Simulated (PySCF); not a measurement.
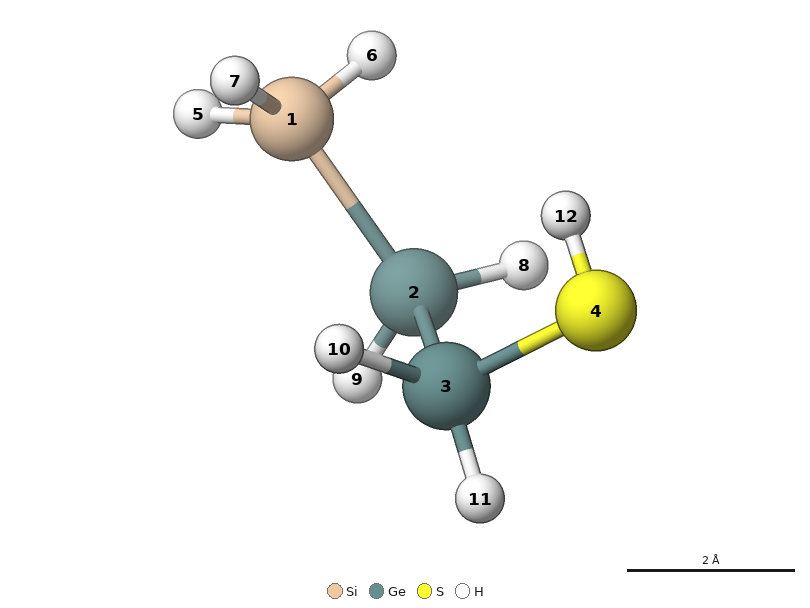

Numbered structure. Geometry: a frame of a GFN2-xTB molecular-dynamics simulation, not a minimum.

Estimate the angles Ge2–Si1–H5, Ge2–Si1–H6, Ge2–Si1–H7, Si1–Ge2–Ge3, Si1–Ge2–H8, Si1–Ge2–H9, Ge3–Ge2–H8, Ge3–Ge2–H9, Ge2–Ge3–S4, Ge2–Ge3–H10, Ge2–Ge3–H11, S4–Ge3–H10, S4–Ge3–H11, Ge3–S4–H12.

```tsv
angle	degrees
Ge2–Si1–H5	112.9
Ge2–Si1–H6	89.8
Ge2–Si1–H7	125.0
Si1–Ge2–Ge3	112.3
Si1–Ge2–H8	111.7
Si1–Ge2–H9	111.6
Ge3–Ge2–H8	111.1
Ge3–Ge2–H9	100.2
Ge2–Ge3–S4	107.7
Ge2–Ge3–H10	109.7
Ge2–Ge3–H11	130.1
S4–Ge3–H10	101.9
S4–Ge3–H11	94.7
Ge3–S4–H12	92.9
```

Cost: the PBE0/pcSseg-1 NMR shielding run behind this (12 atoms in its input) took 50 s (wall time) on one thread (processor not recorded).
